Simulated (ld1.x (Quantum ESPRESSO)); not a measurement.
# A TM potential for K, from input to tests

Task: generate the file, and judge it by its errors in other configurations, its logarithmic derivatives, its ghosts and its cutoff.

The numbers are computed with ld1.x (Quantum ESPRESSO) 7.5 (LDA (PW92), scalar-relativistic, spin-unpolarised reference atom).

## Step 1: The design

Typed settings, in words:

- element: potassium (K, Z = 19)
- type: norm-conserving Troullier–Martins (Kleinman–Bylander form)
- frozen core: [Ar]
- valence charge: 1
- reference configuration: 4s1 4p0
- partial waves: 4s (bound): rc 2.95 bohr; 4p (bound, empty): rc 3.60 bohr; 3d channel at -0.15 Ry: rc 3.10 bohr
- local potential: the d channel
- core correction: not asked for

The nodes and maxima of the atom's own shells, from an earlier all-electron run, set the scale for the radii.

All-electron outer shells of the reference configuration (LDA (PW92), scalar-relativistic, ld1.x):

| shell | level (eV) | outermost node (bohr) | outermost maximum (bohr) |
| --- | --- | --- | --- |
| 3s | -35.18 | 0.48 | 1.07 |
| 3p | -18.84 | 0.45 | 1.15 |
| 4s | -2.43 | 1.59 | 4.03 |
| 4p | -0.84 | 1.88 | 5.71 |

## Step 2: The generation run

Contents of K.in:

```
 &input
   title='K', zed=19., rel=1, dft='PW', iswitch=3,
   config='[Ar] 3d-2 4s1 4p0',
   nld=3, rlderiv=3.90, eminld=-2.0, emaxld=5.0, deld=0.02
 /
 &inputp
   pseudotype=2, tm=.true., lloc=2,
   nlcc=.false.,
   file_pseudopw='K.UPF', file_wfcaegen='ae.wfc', file_wfcncgen='nc.wfc', file_beta='beta', file_chi='chi'
 /
3
4S  1  0   1.00   0.00  2.95  2.95  0.0
4P  2  1   0.00   0.00  3.60  3.60  0.0
3D  3  2  -2.00  -0.15  3.10  3.10  0.0
 &test
   configts(1)='4s1 4p0'
 /
```

Started as:

```sh
ld1.x < K.in > K.out
```

What the program wrote to K.out (without the banner and most projector matrices):

```text
     Program LD1 v.7.5
     --------------------------- All-electron run ----------------------------

     K
     scalar relativistic calculation

     atomic number is 19.00
     dft =PW   lsd =0 sic =0 latt =0  beta=0.20 tr2=1.0E-14
     Exchange-correlation= PW
                           (   1   4   0   0   0   0   0)
     mesh =1165 r(mesh) = 100.03909 a.u. xmin = -7.00 dx = 0.01250
     1 Ry =  13.60569312 eV, c = 137.03599908

     n l     nl                  e(Ry)          e(Ha)          e(eV)
     1 0     1S 1( 2.00)      -258.0927      -129.0463     -3511.5295
     2 0     2S 1( 2.00)       -25.8901       -12.9451      -352.2531
     2 1     2P 1( 6.00)       -20.5812       -10.2906      -280.0220
     3 0     3S 1( 2.00)        -2.5858        -1.2929       -35.1818
     3 1     3P 1( 6.00)        -1.3846        -0.6923       -18.8389
     4 0     4S 1( 1.00)        -0.1784        -0.0892        -2.4278
     4 1     4P 1( 0.00)        -0.0616        -0.0308        -0.8384

     final scf error:  2.6E-15 reached in  26 iterations

     Etot =   -1201.117112 Ry,    -600.558556 Ha,  -16342.030826 eV

     Ekin =    1207.502420 Ry,     603.751210 Ha,   16428.907366 eV
     Encl =   -2861.565383 Ry,   -1430.782691 Ha,  -38933.580447 eV
     Eh   =     516.511004 Ry,     258.255502 Ha,    7027.490213 eV
     Exc  =     -63.565153 Ry,     -31.782576 Ha,    -864.847958 eV

     normalization and overlap integrals

     s(1S/1S) =  1.000000  <r> =   0.0812  <r2> =    0.0089  r(max) =   0.0533
     s(2S/2S) =  1.000000  <r> =   0.3890  <r2> =    0.1795  r(max) =   0.3184
     s(2P/2P) =  1.000000  <r> =   0.3512  <r2> =    0.1530  r(max) =   0.2640
     s(3S/3S) =  1.000000  <r> =   1.2705  <r2> =    1.8732  r(max) =   1.0704
     s(3P/3P) =  1.000000  <r> =   1.4378  <r2> =    2.4654  r(max) =   1.1538
     s(4S/4S) =  1.000000  <r> =   4.9020  <r2> =   27.8046  r(max) =   4.0272
     s(4P/4P) =  1.000000  <r> =   6.9464  <r2> =   56.1499  r(max) =   5.7148

     ------------------------ End of All-electron run ------------------------

     --------------------- Generating NC pseudopotential ---------------------

      Generating local pot.: lloc=2, matching radius rcloc =   3.1000

      Wfc   4S  rcut= 2.946  Using Troullier-Martins method

      Wfc   4P  rcut= 3.599  Using Troullier-Martins method

     ------------------- End of pseudopotential generation -------------------

     [... the all-electron block is printed once more ...]


     Computing logarithmic derivative in   3.90333
     Computing logarithmic derivative in   3.90333
     Computing the partial wave expansion
     R is outside the sphere for l=    0 j= 0.00
     R is outside the sphere for l=    1 j= 0.00
       no projector for channel:   2

     ---------------------- Testing the pseudopotential ----------------------

     K
     scalar relativistic calculation

     atomic number is 19.00   valence charge is  1.00
     dft =PW   lsd =0 sic =0 latt =0  beta=0.20 tr2=1.0E-14
     mesh =1165 r(mesh) = 100.03909 xmin = -7.00 dx = 0.01250

     n l     nl             e AE (Ry)        e PS (Ry)    De AE-PS (Ry)
     1 0     4S   1( 1.00)       -0.17844       -0.17844       -0.00000
     2 1     4P   1( 0.00)       -0.06162       -0.06162       -0.00000

     eps = 7.8E-17  iter =  3

     Etot =   -1201.117112 Ry,    -600.558556 Ha,  -16342.030826 eV
     Etotps =    -0.311185 Ry,      -0.155593 Ha,      -4.233888 eV

     Ekin =       0.101609 Ry,       0.050805 Ha,       1.382466 eV
     Encl =      -0.573544 Ry,      -0.286772 Ha,      -7.803462 eV
     Ehrt =       0.184095 Ry,       0.092047 Ha,       2.504739 eV
     Ecxc =      -0.171787 Ry,      -0.085894 Ha,      -2.337288 eV
     Epseu=       0.148442 Ry,       0.074221 Ha,       2.019656 eV

     ---------------------- End of pseudopotential test ----------------------
```

Wall time 0.89 s (1 thread of Neoverse-V1, shared host). (Generation and the later configuration tests together.)

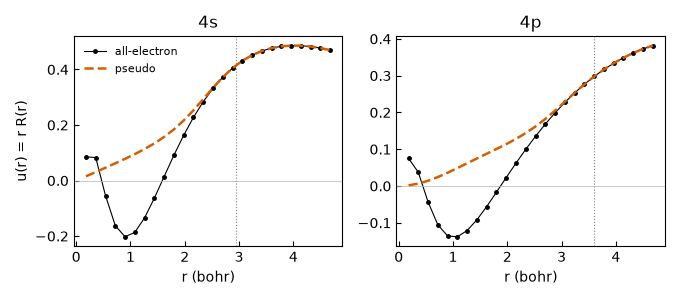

Bound waves of the atom and their pseudo partners (4s, 4p), with the matching radii dotted. The curves join 26 sampled radii, too few to resolve the innermost nodes.

## Step 3: Transferability test

Contents of K.test.in:

```
 &input
   title='K', zed=19., rel=1, dft='PW', iswitch=2,
   config='[Ar] 3d-2 4s1 4p0'
 /
 &test
   file_pseudo='K.UPF', nconf=5,
   configts(1)='4s1 4p0',
   configts(2)='4s0.5 4p0',
   configts(3)='4s0 4p1',
   configts(4)='4s1 4p0', lsdts(4)=1,
   configts(5)='4s0.5 4p0', lsdts(5)=1
 /
```

Started as:

```sh
ld1.x < K.test.in > K.test.out
```

K.test.out, the pseudopotential blocks, each with the warnings that came before it:

```text
     ---------------------- Testing the pseudopotential ----------------------

     K
     scalar relativistic calculation

     atomic number is 19.00   valence charge is  1.00
     dft =PW   lsd =0 sic =0 latt =0  beta=0.20 tr2=1.0E-14
     mesh =1165 r(mesh) = 100.03909 xmin = -7.00 dx = 0.01250

     n l     nl             e AE (Ry)        e PS (Ry)    De AE-PS (Ry)
     1 0     4S   1( 1.00)       -0.17844       -0.17844       -0.00000
     2 1     4P   1( 0.00)       -0.06162       -0.06162       -0.00000

     eps = 1.6E-17  iter =  4

     Etot =   -1201.117112 Ry,    -600.558556 Ha,  -16342.030826 eV
     Etotps =    -0.311185 Ry,      -0.155593 Ha,      -4.233888 eV

     Ekin =       0.101609 Ry,       0.050805 Ha,       1.382466 eV
     Encl =      -0.573544 Ry,      -0.286772 Ha,      -7.803462 eV
     Ehrt =       0.184095 Ry,       0.092047 Ha,       2.504739 eV
     Ecxc =      -0.171787 Ry,      -0.085894 Ha,      -2.337288 eV
     Epseu=       0.148442 Ry,       0.074221 Ha,       2.019656 eV

     ---------------------- End of pseudopotential test ----------------------

     Warning: n=2, l=1 expected 0 nodes, found 1
     ---------------------- Testing the pseudopotential ----------------------

     K
     scalar relativistic calculation

     atomic number is 19.00   valence charge is  1.00
     dft =PW   lsd =0 sic =0 latt =0  beta=0.20 tr2=1.0E-14
     mesh =1165 r(mesh) = 100.03909 xmin = -7.00 dx = 0.01250

     n l     nl             e AE (Ry)        e PS (Ry)    De AE-PS (Ry)
     1 0     4S   1( 0.50)       -0.32535       -0.31921       -0.00614  !
     2 1     4P   1( 0.00)       -0.18111       -0.22913        0.04802  !

     eps = 6.3E-17  iter =  9

     Etot =   -1200.991547 Ry,    -600.495774 Ha,  -16340.322436 eV
     Etotps =    -0.186711 Ry,      -0.093355 Ha,      -2.540332 eV
     dEtot_ae =       0.125564 Ry
     dEtot_ps =       0.124474 Ry,   Delta E=       0.001090 Ry

     Ekin =       0.059988 Ry,       0.029994 Ha,       0.816179 eV
     Encl =      -0.311909 Ry,      -0.155955 Ha,      -4.243743 eV
     Ehrt =       0.049459 Ry,       0.024730 Ha,       0.672928 eV
     Ecxc =      -0.074747 Ry,      -0.037374 Ha,      -1.016990 eV
     Epseu=       0.090498 Ry,       0.045249 Ha,       1.231295 eV

     ---------------------- End of pseudopotential test ----------------------

     ---------------------- Testing the pseudopotential ----------------------

     K
     scalar relativistic calculation

     atomic number is 19.00   valence charge is  1.00
     dft =PW   lsd =0 sic =0 latt =0  beta=0.20 tr2=1.0E-14
     mesh =1165 r(mesh) = 100.03909 xmin = -7.00 dx = 0.01250

     n l     nl             e AE (Ry)        e PS (Ry)    De AE-PS (Ry)
     1 0     4S   1( 0.00)       -0.22710       -0.21549       -0.01161  !
     2 1     4P   1( 1.00)       -0.10363       -0.10233       -0.00130

     eps = 2.8E-15  iter = 14

     Etot =   -1200.997436 Ry,    -600.498718 Ha,  -16340.402557 eV
     Etotps =    -0.195415 Ry,      -0.097708 Ha,      -2.658762 eV
     dEtot_ae =       0.119676 Ry
     dEtot_ps =       0.115770 Ry,   Delta E=       0.003906 Ry

     Ekin =       0.120763 Ry,       0.060381 Ha,       1.643063 eV
     Encl =      -0.359959 Ry,      -0.179980 Ha,      -4.897493 eV
     Ehrt =       0.131042 Ry,       0.065521 Ha,       1.782916 eV
     Ecxc =      -0.126721 Ry,      -0.063360 Ha,      -1.724124 eV
     Epseu=       0.039460 Ry,       0.019730 Ha,       0.536875 eV

     ---------------------- End of pseudopotential test ----------------------

     ---------------------- Testing the pseudopotential ----------------------

     K
     scalar relativistic calculation

     atomic number is 19.00   valence charge is  1.00
     dft =PW   lsd =1 sic =0 latt =0  beta=0.20 tr2=1.0E-14
     mesh =1165 r(mesh) = 100.03909 xmin = -7.00 dx = 0.01250

     n l     nl             e AE (Ry)        e PS (Ry)    De AE-PS (Ry)
     1 0     4S   1( 1.00)       -0.19305       -0.19530        0.00225
     2 1     4P   1( 0.00)       -0.07092       -0.07065       -0.00027
     1 0     4S   2( 0.00)       -0.14644       -0.12158       -0.02486  !
     2 1     4P   2( 0.00)       -0.03811       -0.02858       -0.00953  !

     eps = 7.6E-15  iter = 10

     Etot =   -1201.127771 Ry,    -600.563885 Ha,  -16342.175853 eV
     Etotps =    -0.324669 Ry,      -0.162334 Ha,      -4.417343 eV
     dEtot_ae =      -0.010659 Ry
     dEtot_ps =      -0.013484 Ry,   Delta E=       0.002824 Ry

     Ekin =       0.108261 Ry,       0.054131 Ha,       1.472970 eV
     Encl =      -0.590290 Ry,      -0.295145 Ha,      -8.031301 eV
     Ehrt =       0.188925 Ry,       0.094463 Ha,       2.570462 eV
     Ecxc =      -0.189860 Ry,      -0.094930 Ha,      -2.583179 eV
     Epseu=       0.158294 Ry,       0.079147 Ha,       2.153706 eV

     ---------------------- End of pseudopotential test ----------------------

     ---------------------- Testing the pseudopotential ----------------------

     K
     scalar relativistic calculation

     atomic number is 19.00   valence charge is  1.00
     dft =PW   lsd =1 sic =0 latt =0  beta=0.20 tr2=1.0E-14
     mesh =1165 r(mesh) = 100.03909 xmin = -7.00 dx = 0.01250

     n l     nl             e AE (Ry)        e PS (Ry)    De AE-PS (Ry)
     1 0     4S   1( 0.50)       -0.33730       -0.33430       -0.00300
     2 1     4P   1( 0.00)       -0.19004       -0.24700        0.05696  !
     1 0     4S   2( 0.00)       -0.30504       -0.27593       -0.02911  !
     2 1     4P   2( 0.00)       -0.16394       -0.17801        0.01407  !

     eps = 7.0E-16  iter =  9

     Etot =   -1200.995359 Ry,    -600.497680 Ha,  -16340.374298 eV
     Etotps =    -0.191971 Ry,      -0.095986 Ha,      -2.611905 eV
     dEtot_ae =       0.121753 Ry
     dEtot_ps =       0.119214 Ry,   Delta E=       0.002539 Ry

     Ekin =       0.062459 Ry,       0.031230 Ha,       0.849802 eV
     Encl =      -0.317958 Ry,      -0.158979 Ha,      -4.326043 eV
     Ehrt =       0.050269 Ry,       0.025135 Ha,       0.683950 eV
     Ecxc =      -0.081252 Ry,      -0.040626 Ha,      -1.105485 eV
     Epseu=       0.094510 Ry,       0.047255 Ha,       1.285871 eV

     ---------------------- End of pseudopotential test ----------------------
```

Energies count from the reference configuration 4s1 4p0; the error is all-electron less pseudo. Spin-polarised rows fill open shells by Hund's rule and count from the unpolarised reference. A star marks tests that logged a warning.

```tsv
valence configuration	charge	ΔE all-electron (eV)	error AE − PS (meV)
4s0.5 4p0 *	+0.5	1.708	+15
4s0 4p1	0	1.628	+53
4s1 4p0 (spin-polarised)	0	-0.145	+38
4s0.5 4p0 (spin-polarised)	+0.5	1.657	+35
```

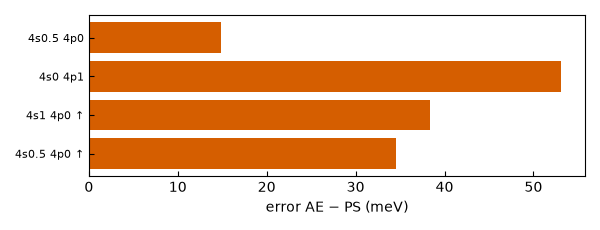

Error of the potential in each test configuration; ↑ marks spin-polarised tests.

## Step 4: Scattering by logarithmic derivatives

Taken from the files of the generation run. The phase is arctan(r·u′/u) with u = r·R, unwrapped, with energies in Ry. A pole is an energy at which the radial function vanishes at the test radius. The pseudo phase is shifted by a multiple of π to meet the all-electron one at the reference energy. Levels narrower than the energy grid can be missing from the poles. The last column is the largest difference on the grid between −1 and +1 Ry.

| channel | radius (bohr) | reference (Ry) | poles AE | poles PS | window around the reference with phases within 0.05 rad (Ry) | largest difference near zero (rad) |
| --- | --- | --- | --- | --- | --- | --- |
| s | 3.90 | -0.18 | 0.80, 4.52 | -1.73, 0.76, 3.34 | -1.7 to 1.4 | 0.014 |
| p | 3.90 | -0.06 | -1.37, 1.33 | -0.11, 1.47, 4.91 | -0.1 to 0.1 | 3.122 |
| d | 3.90 | -0.15 | 0.35, 2.31 | 0.39, 2.93 | below 0.1 | 0.231 |

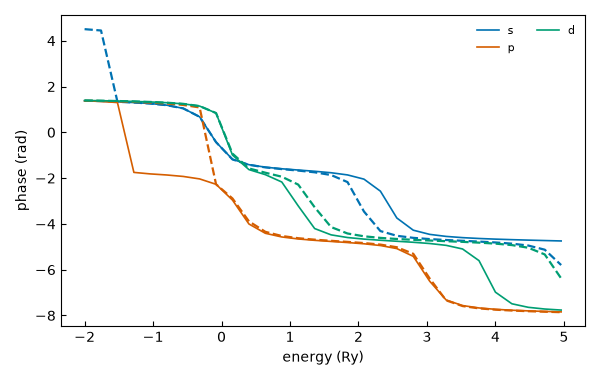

Phases by channel: all-electron solid, pseudo dashed.

## Step 5: Plane-wave convergence, by spherical Bessel functions

A separate test, outside the generator: the pseudo-atom's Hamiltonian at the reference potential is diagonalised in spherical Bessel functions j_l(qr) that vanish at 20 bohr, with q² up to the cutoff.

All-electron valence levels (Ry): 4s -0.1784, 4p -0.0616. The lowest levels of each channel (Ry) by cutoff; the last column sums, over occupied levels, occupation times the distance from the level at 400 Ry. A positive value at high cutoff is not a bound level.

```csv
cutoff (Ry),s #1,s #2,p #1,p #2,d #1,f #1,Σ f·Δε (mRy)
6,-0.7969,-0.1761,-0.0612,0.0519,0.0199,0.0872,2.3
8,-1.4124,-0.1781,-0.0613,0.0510,0.0175,0.0872,0.3
10,-1.6141,-0.1782,-0.0614,0.0168,0.0153,0.0872,0.2
12,-1.7016,-0.1783,-0.0614,-0.0496,0.0132,0.0872,0.2
400,-1.7373,-0.1784,-0.1124,-0.0614,0.0108,0.0872,0.0
```

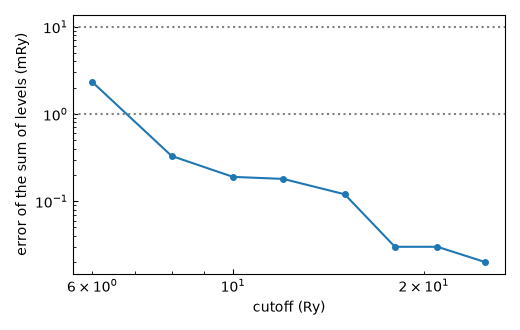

Occupation-weighted error of the valence levels against the cutoff; the dotted lines mark 10 and 1 mRy.

The sum stays within 10 mRy from 6 Ry or less and within 1 mRy from 8 Ry. The sum leaves out empty levels, which can need more. Ghost test: ghost states, bound below the all-electron valence or empty levels of the same l: s at -23.6 eV, p at -1.53 eV.

## Step 6: Summary of results

| quantity | value |
| --- | --- |
| cutoffs for 10 and 1 mRy, occupied levels | 6 Ry or less and 8 Ry |
| bound ghosts | s at -23.64 eV, p at -1.53 eV |
| largest test error (AE − PS), unpolarised tests | +53 meV, for 4s0 4p1 |
| largest phase difference near zero energy, channels read | 3.122 rad |

A bound ghost (s, p) makes it unfit for use: electrons can fall into a state that the atom doesn't have. The worst unpolarised test, 4s0 4p1, is off by 53 meV on 1.6 eV; by total energies transferability rates as fair. The potential is soft on the atom at that tolerance: the looser tolerance needs 6 Ry or less. Near zero energy the largest phase difference among the channels read is 3.12 rad, in the p channel. A step near π is an extra or missing state, not a misfit of shape. The pseudo curves have poles with no partner nearby in the atom's: s at -1.73 Ry, p at -0.11 Ry. These are tests on the free atom; a crystal test is still owed.
